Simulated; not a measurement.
## Molecular dynamics, with input and output: Si16O (part 1 of 4)

System: Si16O (defect cell, 17 atoms in the cell).
Method: DFT PBE, scalar-relativistic, plane waves, PAW, PAW set soft_1, spin-polarised.

It belongs to a series of runs on one base structure; here: dynamics from the start. Figures and captions count atoms from 1; the log counts them from 0 in places.

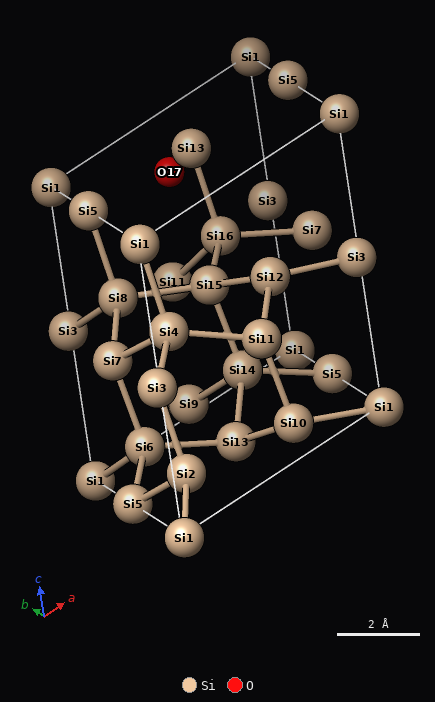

**Figure 1.** The starting structure (ball-and-stick view of the cell of the calculation, seen slightly off an axis; atoms are numbered from 1 in the order of the input). An atom can appear more than once, as a periodic image.

The input
```yaml
crystal:
  lattice:
    - [0.0, 5.43, 5.43]
    - [5.43, 0.0, 5.43]
    - [5.43, 5.43, 0.0]
  atoms:
    - { symbol: Si, position: [0.00853096, -0.00117806, -0.01119056] }
    - { symbol: Si, position: [0.10839112, 0.12510532, 0.13853618] }
    - { symbol: Si, position: [-0.01131767, 0.00072474, 0.50775077] }
    - { symbol: Si, position: [0.12787393, 0.12903741, 0.61316795] }
    - { symbol: Si, position: [-0.02037361, 0.49893622, 0.01930583] }
    - { symbol: Si, position: [0.11934215, 0.62436654, 0.12847203] }
    - { symbol: Si, position: [-0.01151538, 0.50321852, 0.50299842] }
    - { symbol: Si, position: [0.10006997, 0.62483882, 0.64376904] }
    - { symbol: Si, position: [0.47427217, -0.03856517, 0.05052323] }
    - { symbol: Si, position: [0.63483973, 0.13312321, 0.07455851] }
    - { symbol: Si, position: [0.50111069, 0.00748635, 0.44629793] }
    - { symbol: Si, position: [0.6246883, 0.11993355, 0.58100422] }
    - { symbol: Si, position: [0.49448774, 0.50490466, 0.00188142] }
    - { symbol: Si, position: [0.60612126, 0.59094557, 0.17944161] }
    - { symbol: Si, position: [0.47359927, 0.4766338, 0.55050556] }
    - { symbol: Si, position: [0.61349022, 0.63264921, 0.62584244] }
    - { symbol: O, position: [0.53922977, 0.94536832, 0.81596734] }
magnetization:
  spin_polarized: true
basis:
  ecutwfc: 420.0
kpoints:
  mp_grid: { grid: [2, 2, 2] }
hamiltonian:
  xc: pbe
  pseudopotentials: { kind: paw, paw: { folder: soft_1 } }
scf:
  occupations: { method: fermi_dirac, width: 0.02 }
  lower_state_search: "off"
md:
  timestep: 1.5
  n_steps: 110
  ensemble: nve
  temperature: 3000.0
  initial_velocities: maxwell_boltzmann
  seed: 719154
```

Run as:
```bash
dft run input.yaml --threads 1 --pin off --max-ram 3072MiB --backend cpu --events-out ev --progress --plain --runs-dir out
```

Log
```
Warning: md: disabling space-group detection — thermal motion breaks the input geometry's symmetry, so no spatial operation reduces the k-mesh or symmetrises the density; time reversal is kept, so that k and −k are solved as one point where they differ and the mesh holds both, and exact exchange and, on two spinor components, a DFT+U term hold to it where the run has them: on two components no moment then forms, and a state that bears one, which a typed moment (crystal.atoms[].spin; refused beside efield: under a hybrid functional) reaches, can lie lower, under hf by electronvolts; crystal.symmetry.detect: false (a key that needs symmetry detection or time reversal refuses this as the deck is read) with time_reversal: false beside it drops time reversal too
Engine: dft, x86_64-unknown-linux-gnu
Pseudopotentials: kind: paw
Pseudopotential: Si, paw, valence charge 4, recommended cutoff 420 eV (normal), [file]
Pseudopotential: O, paw, valence charge 6, recommended cutoff 420 eV (normal), [file]
Functional definition: PBE
  parameter kappa = 0.804
  parameter beta = 0.06672455060314922
  exchange = pbe_x(kappa = kappa, mu = beta*pi^2/3)
  correlation = pbe_c(beta = beta)
Crystal: 17 atoms, lattice volume = 320.206 Å³
Basis set: ecut = 420 eV, 6231 PW (Γ), exchange–correlation on 108×108×108 points (8 copies of the dense FFT grid, shifted against one another)
Bands: 52, of which v1, the nominal top of the filled ones, is band 35 counted from 1 (34 counted from 0)
Symmetry: 1 space group operations
k-points: 8
Non-local potential: Si, projectors of the file, l = 0: 2, l = 1: 2, l = 2: 1
Non-local potential: O, projectors of the file, l = 0: 2, l = 1: 2, l = 2: 1
PAW form: soft (Blöchl's): semilocal exchange-correlation on the pseudo side does not see the compensation charge
PAW one-centre angular grid: Si, 110 points (default); XC on 64 Gauss nodes
PAW one-centre angular grid: O, 110 points (default); XC on 64 Gauss nodes
Initial density: superposition of atomic densities (chi_scale 0.1, normalization cell, long waves kept (reshape's long-wave potential 0.49 eV rms))
Initial wavefunctions: pseudopotential atomic-orbital guess
Functional: x = pbe(κ = 0.804, μ = 0.2195149727645171), c = pbe(β = 0.06672455060314922)
SCF iter   1: F=—  HF=-10743.766899 eV  |F-HF|=—  |Δ(HF+E_count)|=         —  Δρ=3.63e-2 (↑3.63e-2 ↓3.63e-2)  dr2=2.82e1  dr2_m=0.00e0  M=0.000 μB ∫|m|=0.000 μB  β_m=0.30  ethr=3.10e-3  ⟨swp⟩=10.2  Hψ=2509  notcnv=0  defer=13
preconditioner: auto → Resta (q_TF=auto, 2.118 Å⁻¹)  ε∞=5.4  [insulator: Δε(μ)=0.045 eV  Ē_g=8.283 eV  σ=0.020 eV  W_gap=0.51  n_scr=58 (ndim 8)  ℏωp=17.4 eV  f_vac=0.000  D(μ)=5.31/eV (n_scr^D=26)  ε∞_Penn≈5.4]
spin=Collinear: Resta preconditioning applied to the charge; magnetization (m = ρ↑ − ρ↓) channel mixes plain (no charge-response kernel on spin).
SCF iter   2: F=—  HF=-10740.429896 eV  |F-HF|=—  |Δ(HF+E_count)|=    3.34e0  Δρ=2.03e-2 (↑2.03e-2 ↓2.03e-2)  dr2=6.06e0  dr2_m=0.00e0  M=0.000 μB ∫|m|=0.000 μB  β_m=0.36  ethr=3.10e-3  ⟨swp⟩=3.8  Hψ=973  notcnv=0  defer=77
SCF iter   3: F=—  HF=-10739.456796 eV  |F-HF|=—  |Δ(HF+E_count)|=   9.73e-1  Δρ=1.24e-2 (↑1.24e-2 ↓1.24e-2)  dr2=2.54e0  dr2_m=0.00e0  M=0.000 μB ∫|m|=0.000 μB  β_m=0.53  ethr=3.10e-3  ⟨swp⟩=2.4  Hψ=801  notcnv=0  defer=77
SCF iter   4: F=—  HF=-10730.527196 eV  |F-HF|=—  |Δ(HF+E_count)|=    8.93e0  Δρ=1.68e-2 (↑1.34e-2 ↓1.68e-2)  dr2=8.02e-1  dr2_m=5.68e-1  M=7.800 μB ∫|m|=7.800 μB  ethr=3.10e-3  ⟨swp⟩=3.2  Hψ=634  notcnv=0  defer=77
Mixer restart at iter 4: flushing history
SCF iter   5: F=—  HF=-10737.833464 eV  |F-HF|=—  |Δ(HF+E_count)|=         —  Δρ=1.39e-2 (↑1.36e-2 ↓1.39e-2)  dr2=9.34e-2  dr2_m=5.40e-1  M=0.225 μB ∫|m|=0.379 μB  β_m=0.53  ethr=1.15e-3  ⟨swp⟩=4.8  Hψ=1557  notcnv=0  defer=125
SCF iter   6: F=—  HF=-10738.608666 eV  |F-HF|=—  |Δ(HF+E_count)|=   7.75e-1  Δρ=7.24e-3 (↑6.48e-3 ↓7.24e-3)  dr2=2.90e-2  dr2_m=1.33e-1  M=0.001 μB ∫|m|=0.188 μB  β_m=0.77  ethr=1.33e-4  ⟨swp⟩=2.9  Hψ=1569  notcnv=0  defer=136
Mixer restart at iter 6: flushing history
SCF iter   7: F=—  HF=-10738.879830 eV  |F-HF|=—  |Δ(HF+E_count)|=         —  Δρ=2.38e-3 (↑2.38e-3 ↓2.38e-3)  dr2=6.03e-2  dr2_m=0.00e0  M=0.000 μB ∫|m|=0.000 μB  β_m=0.77  ethr=4.14e-5  ⟨swp⟩=7.0  Hψ=1353  notcnv=0  defer=75
SCF iter   8: F=—  HF=-10738.878799 eV  |F-HF|=—  |Δ(HF+E_count)|=   1.03e-3  Δρ=2.23e-3 (↑2.23e-3 ↓2.23e-3)  dr2=4.81e-2  dr2_m=0.00e0  M=0.000 μB ∫|m|=0.000 μB  β_m=0.59  ethr=4.14e-5  ⟨swp⟩=3.6  Hψ=1008  notcnv=0  defer=75
SCF iter   9: F=—  HF=-10738.867607 eV  |F-HF|=—  |Δ(HF+E_count)|=   1.12e-2  Δρ=1.49e-4 (↑1.49e-4 ↓1.49e-4)  dr2=4.22e-4  dr2_m=0.00e0  M=0.000 μB ∫|m|=0.000 μB  β_m=0.79  ethr=4.14e-5  ⟨swp⟩=2.8  Hψ=698  notcnv=0  defer=75
SCF iter  10: F=—  HF=-10738.868101 eV  |F-HF|=—  |Δ(HF+E_count)|=   4.95e-4  Δρ=2.45e-5 (↑2.45e-5 ↓2.45e-5)  dr2=1.47e-5  dr2_m=0.00e0  M=0.000 μB ∫|m|=0.000 μB  β_m=0.81  ethr=6.02e-7  ⟨swp⟩=2.0  Hψ=627  notcnv=0  defer=75
SCF iter  11: F=—  HF=-10738.868065 eV  |F-HF|=—  |Δ(HF+E_count)|=   3.68e-5  Δρ=7.30e-6 (↑7.30e-6 ↓7.30e-6)  dr2=8.87e-7  dr2_m=0.00e0  M=0.000 μB ∫|m|=0.000 μB  β_m=0.90  ethr=2.11e-8  ⟨swp⟩=2.1  Hψ=541  notcnv=0  defer=75
SCF iter  12: F=-10738.868065 eV  HF=-10738.868065 eV  |F-HF|=8.07e-9  |Δ(HF+E_count)|=   1.02e-7  Δρ=1.60e-6 (↑1.60e-6 ↓1.60e-6)  dr2=3.41e-8  dr2_m=0.00e0  M=0.000 μB ∫|m|=0.000 μB  ethr=1.43e-10  ⟨swp⟩=3.1  Hψ=1567  notcnv=0
SCF 1 converged in 12 iterations: F = -10738.868065 eV  dr2 = 3.41e-8
  greatest PAW one-centre occupation: 0.870 electrons in one spin orbital (limit 2), on the O atom at site 16 (counted from 0), in its partial waves of l = 0
md step     0: t =     0.00 fs  T =  3000.0 K  F+E_penalty+E_count = -10738.86806471 eV  E_kin = 6.204480 eV  conserved = -10732.66358476 eV  (12 SCF iters)
Initial density: handed on by an earlier stage of this run
Initial wavefunctions: those handed on with the density
iter 1 solved again at ethr=3.52e-5 eV; its pass at ethr=3.10e-3 eV (dr2=2.46e-2 eV) is discarded
SCF iter   1: F=—  HF=-10738.800512 eV  |F-HF|=—  |Δ(HF+E_count)|=         —  Δρ=1.47e-3 (↑1.47e-3 ↓1.47e-3)  dr2=2.74e-2  dr2_m=0.00e0  M=0.000 μB ∫|m|=0.000 μB  β_m=0.30  ethr=3.52e-5  ⟨swp⟩=6.6  Hψ=2388  notcnv=0  defer=9
preconditioner: auto → Resta (q_TF=auto, 2.118 Å⁻¹)  ε∞=5.5  [insulator: Δε(μ)=0.449 eV  Ē_g=8.055 eV  σ=0.020 eV  W_gap=1.00  n_scr=58 (ndim 8)  ℏωp=17.1 eV  f_vac=0.000  D(μ)=0.00/eV (n_scr^D=0)  ε∞_Penn≈5.5]
spin=Collinear: Resta preconditioning applied to the charge; magnetization (m = ρ↑ − ρ↓) channel mixes plain (no charge-response kernel on spin).
SCF iter   2: F=—  HF=-10738.796766 eV  |F-HF|=—  |Δ(HF+E_count)|=   3.75e-3  Δρ=9.41e-4 (↑9.41e-4 ↓9.41e-4)  dr2=1.07e-2  dr2_m=0.00e0  M=0.000 μB ∫|m|=0.000 μB  β_m=0.52  ethr=3.52e-5  ⟨swp⟩=2.5  Hψ=510  notcnv=0  defer=7
SCF iter   3: F=—  HF=-10738.794975 eV  |F-HF|=—  |Δ(HF+E_count)|=   1.79e-3  Δρ=3.18e-4 (↑3.18e-4 ↓3.18e-4)  dr2=8.57e-4  dr2_m=0.00e0  M=0.000 μB ∫|m|=0.000 μB  β_m=0.53  ethr=1.54e-5  ⟨swp⟩=3.4  Hψ=663  notcnv=0  defer=7
SCF iter   4: F=—  HF=-10738.794916 eV  |F-HF|=—  |Δ(HF+E_count)|=   5.87e-5  Δρ=8.17e-5 (↑8.17e-5 ↓8.17e-5)  dr2=8.79e-5  dr2_m=0.00e0  M=0.000 μB ∫|m|=0.000 μB  β_m=0.71  ethr=1.22e-6  ⟨swp⟩=2.0  Hψ=661  notcnv=0  defer=7
SCF iter   5: F=—  HF=-10738.794880 eV  |F-HF|=—  |Δ(HF+E_count)|=   3.54e-5  Δρ=1.55e-5 (↑1.55e-5 ↓1.55e-5)  dr2=3.19e-6  dr2_m=0.00e0  M=0.000 μB ∫|m|=0.000 μB  β_m=0.79  ethr=1.26e-7  ⟨swp⟩=2.8  Hψ=610  notcnv=0  defer=7
SCF iter   6: F=—  HF=-10738.794882 eV  |F-HF|=—  |Δ(HF+E_count)|=   1.30e-6  Δρ=3.84e-6 (↑3.84e-6 ↓3.84e-6)  dr2=2.37e-7  dr2_m=0.00e0  M=0.000 μB ∫|m|=0.000 μB  β_m=0.90  ethr=4.56e-9  ⟨swp⟩=3.0  Hψ=697  notcnv=0  defer=7
SCF iter   7: F=-10738.794882 eV  HF=-10738.794882 eV  |F-HF|=6.48e-9  |Δ(HF+E_count)|=   1.94e-7  Δρ=7.18e-7 (↑7.18e-7 ↓7.18e-7)  dr2=1.06e-8  dr2_m=0.00e0  M=0.000 μB ∫|m|=0.000 μB  ethr=1.43e-10  ⟨swp⟩=4.0  Hψ=1230  notcnv=0
SCF 2 converged in 7 iterations: F = -10738.794882 eV  dr2 = 1.06e-8
md step     1: t =     1.50 fs  T =  2965.1 K  F+E_penalty+E_count = -10738.79488190 eV  E_kin = 6.132316 eV  conserved = -10732.66256603 eV  (7 SCF iters)
[... from here on the SCF iterations and repeated set-up lines of each step are left out, up to the last step ...]
md step     2: t =     3.00 fs  T =  2866.3 K  F+E_penalty+E_count = -10738.58909698 eV  E_kin = 5.928003 eV  conserved = -10732.66109397 eV  (7 SCF iters)
md step     3: t =     4.50 fs  T =  2714.0 K  F+E_penalty+E_count = -10738.27240940 eV  E_kin = 5.613079 eV  conserved = -10732.65933009 eV  (7 SCF iters)
md step     4: t =     6.00 fs  T =  2521.3 K  F+E_penalty+E_count = -10737.87188437 eV  E_kin = 5.214540 eV  conserved = -10732.65734482 eV  (7 SCF iters)
md step     5: t =     7.50 fs  T =  2303.2 K  F+E_penalty+E_count = -10737.41852982 eV  E_kin = 4.763330 eV  conserved = -10732.65519951 eV  (7 SCF iters)
md step     6: t =     9.00 fs  T =  2075.8 K  F+E_penalty+E_count = -10736.94607407 eV  E_kin = 4.293077 eV  conserved = -10732.65299666 eV  (7 SCF iters)
md step     7: t =    10.50 fs  T =  1855.9 K  F+E_penalty+E_count = -10736.48917109 eV  E_kin = 3.838272 eV  conserved = -10732.65089908 eV  (7 SCF iters)
md step     8: t =    12.00 fs  T =  1659.2 K  F+E_penalty+E_count = -10736.08071835 eV  E_kin = 3.431594 eV  conserved = -10732.64912393 eV  (7 SCF iters)
md step     9: t =    13.50 fs  T =  1499.2 K  F+E_penalty+E_count = -10735.74841628 eV  E_kin = 3.100515 eV  conserved = -10732.64790087 eV  (7 SCF iters)
md step    10: t =    15.00 fs  T =  1384.7 K  F+E_penalty+E_count = -10735.51123550 eV  E_kin = 2.863838 eV  conserved = -10732.64739727 eV  (7 SCF iters)
md step    11: t =    16.50 fs  T =  1319.6 K  F+E_penalty+E_count = -10735.37689466 eV  E_kin = 2.729246 eV  conserved = -10732.64764879 eV  (6 SCF iters)
md step    12: t =    18.00 fs  T =  1302.0 K  F+E_penalty+E_count = -10735.34135200 eV  E_kin = 2.692819 eV  conserved = -10732.64853321 eV  (7 SCF iters)
md step    13: t =    19.50 fs  T =  1325.2 K  F+E_penalty+E_count = -10735.39061709 eV  E_kin = 2.740798 eV  conserved = -10732.64981957 eV  (7 SCF iters)
md step    14: t =    21.00 fs  T =  1379.5 K  F+E_penalty+E_count = -10735.50420285 eV  E_kin = 2.852943 eV  conserved = -10732.65125950 eV  (7 SCF iters)
md step    15: t =    22.50 fs  T =  1453.6 K  F+E_penalty+E_count = -10735.65891185 eV  E_kin = 3.006248 eV  conserved = -10732.65266360 eV  (7 SCF iters)
md step    16: t =    24.00 fs  T =  1536.6 K  F+E_penalty+E_count = -10735.83180788 eV  E_kin = 3.177874 eV  conserved = -10732.65393385 eV  (7 SCF iters)
md step    17: t =    25.50 fs  T =  1618.3 K  F+E_penalty+E_count = -10736.00191448 eV  E_kin = 3.346872 eV  conserved = -10732.65504275 eV  (7 SCF iters)
md step    18: t =    27.00 fs  T =  1689.9 K  F+E_penalty+E_count = -10736.15089014 eV  E_kin = 3.494906 eV  conserved = -10732.65598367 eV  (7 SCF iters)
md step    19: t =    28.50 fs  T =  1743.9 K  F+E_penalty+E_count = -10736.26339422 eV  E_kin = 3.606684 eV  conserved = -10732.65671042 eV  (7 SCF iters)
md step    20: t =    30.00 fs  T =  1775.0 K  F+E_penalty+E_count = -10736.32799223 eV  E_kin = 3.670899 eV  conserved = -10732.65709329 eV  (7 SCF iters)
md step    21: t =    31.50 fs  T =  1780.4 K  F+E_penalty+E_count = -10736.33915561 eV  E_kin = 3.682216 eV  conserved = -10732.65693913 eV  (7 SCF iters)
md step    22: t =    33.00 fs  T =  1761.9 K  F+E_penalty+E_count = -10736.29994359 eV  E_kin = 3.643817 eV  conserved = -10732.65612698 eV  (7 SCF iters)
md step    23: t =    34.50 fs  T =  1725.4 K  F+E_penalty+E_count = -10736.22332153 eV  E_kin = 3.568487 eV  conserved = -10732.65483422 eV  (7 SCF iters)
md step    24: t =    36.00 fs  T =  1680.4 K  F+E_penalty+E_count = -10736.12899528 eV  E_kin = 3.475353 eV  conserved = -10732.65364227 eV  (6 SCF iters)
md step    25: t =    37.50 fs  T =  1635.0 K  F+E_penalty+E_count = -10736.03465434 eV  E_kin = 3.381416 eV  conserved = -10732.65323882 eV  (6 SCF iters)
md step    26: t =    39.00 fs  T =  1592.0 K  F+E_penalty+E_count = -10735.94621465 eV  E_kin = 3.292409 eV  conserved = -10732.65380545 eV  (6 SCF iters)
md step    27: t =    40.50 fs  T =  1547.7 K  F+E_penalty+E_count = -10735.85564652 eV  E_kin = 3.200935 eV  conserved = -10732.65471142 eV  (6 SCF iters)
md step    28: t =    42.00 fs  T =  1496.7 K  F+E_penalty+E_count = -10735.75031444 eV  E_kin = 3.095340 eV  conserved = -10732.65497493 eV  (6 SCF iters)
md step    29: t =    43.50 fs  T =  1437.5 K  F+E_penalty+E_count = -10735.62710370 eV  E_kin = 2.972984 eV  conserved = -10732.65411972 eV  (7 SCF iters)
md step    30: t =    45.00 fs  T =  1376.3 K  F+E_penalty+E_count = -10735.49910576 eV  E_kin = 2.846464 eV  conserved = -10732.65264222 eV  (6 SCF iters)
md step    31: t =    46.50 fs  T =  1323.2 K  F+E_penalty+E_count = -10735.38825202 eV  E_kin = 2.736613 eV  conserved = -10732.65163858 eV  (6 SCF iters)
md step    32: t =    48.00 fs  T =  1284.9 K  F+E_penalty+E_count = -10735.30934066 eV  E_kin = 2.657479 eV  conserved = -10732.65186207 eV  (6 SCF iters)
md step    33: t =    49.50 fs  T =  1259.9 K  F+E_penalty+E_count = -10735.25888649 eV  E_kin = 2.605774 eV  conserved = -10732.65311257 eV  (6 SCF iters)
md step    34: t =    51.00 fs  T =  1239.3 K  F+E_penalty+E_count = -10735.21760118 eV  E_kin = 2.563059 eV  conserved = -10732.65454244 eV  (7 SCF iters)
md step    35: t =    52.50 fs  T =  1212.2 K  F+E_penalty+E_count = -10735.16248903 eV  E_kin = 2.507067 eV  conserved = -10732.65542189 eV  (7 SCF iters)
```

Timing: the PBE dynamics run behind this (17 atoms in its input) took 14 min of wall time on one thread of Intel Xeon Platinum 8259CL (Skylake/Cascade Lake), with a peak memory of 0.67 GiB. The host was shared with other jobs. The program was a development build.
